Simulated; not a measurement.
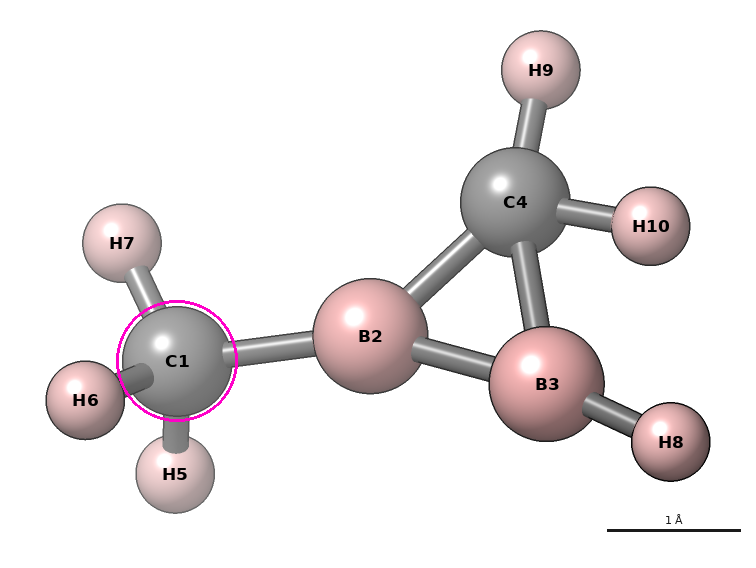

Orthographic view. Distant atoms are faded towards the background colour. The computed structure is the end point of a PBE-D4/def2-SVP optimisation. No frequency run is at hand to confirm it as a minimum.

Which atoms are bonded to the circled atom?

The circled atom is C1; it is bonded to B2, H5, H6, H7.

What is the shortest path along bonds from the circled atom to H10?

C1–B2–C4–H10, 3 bonds; through space the two are 3.84 Å apart.

Which atom is nearest the viewer?

H8, 1.4 Å in front of the mean position.

Which two atoms are farthest apart in space?

H7 and H8, 5.03 Å.

The run behind this (10 atoms in its input) took 18 s on 2 threads of Arm Neoverse V1. The host was shared, so the time is rough. The program was a development build.
